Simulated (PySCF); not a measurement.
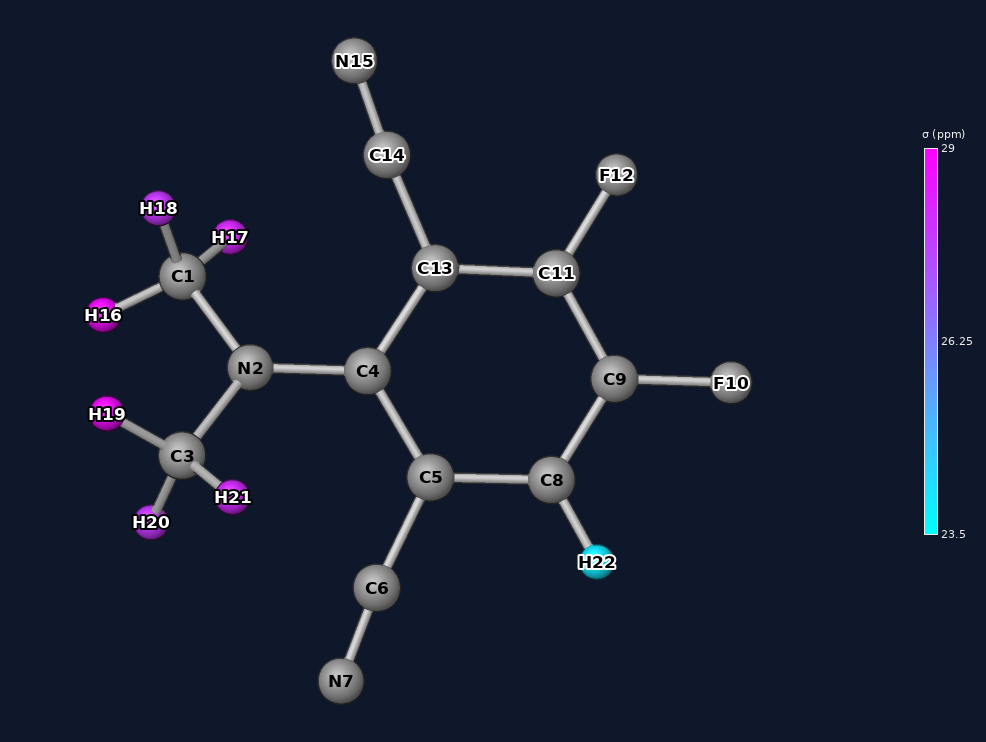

Atoms are coloured by their isotropic NMR shieldings (H only, the others grey). The geometry was computed by an optimisation with GFN2-xTB. No frequency run is at hand to confirm it as a minimum. Level of theory: GIAO PBE0/pcSseg-1 NMR shielding, non-relativistic, gas phase (PySCF 2.14.0).

Give the isotropic NMR shieldings of the H atoms atom by atom.

| atom | σ (ppm) |
| --- | --- |
| H16 | 28.73 |
| H17 | 28.10 |
| H18 | 27.76 |
| H19 | 28.72 |
| H20 | 27.76 |
| H21 | 28.04 |
| H22 | 23.97 |

Timing: the PBE0/pcSseg-1 NMR shielding run behind this (22 atoms in its input) took 32 s of wall time on one thread of Arm Neoverse V1, with a peak memory of 0.66 GiB. The host was shared with other jobs, which can slow a run.
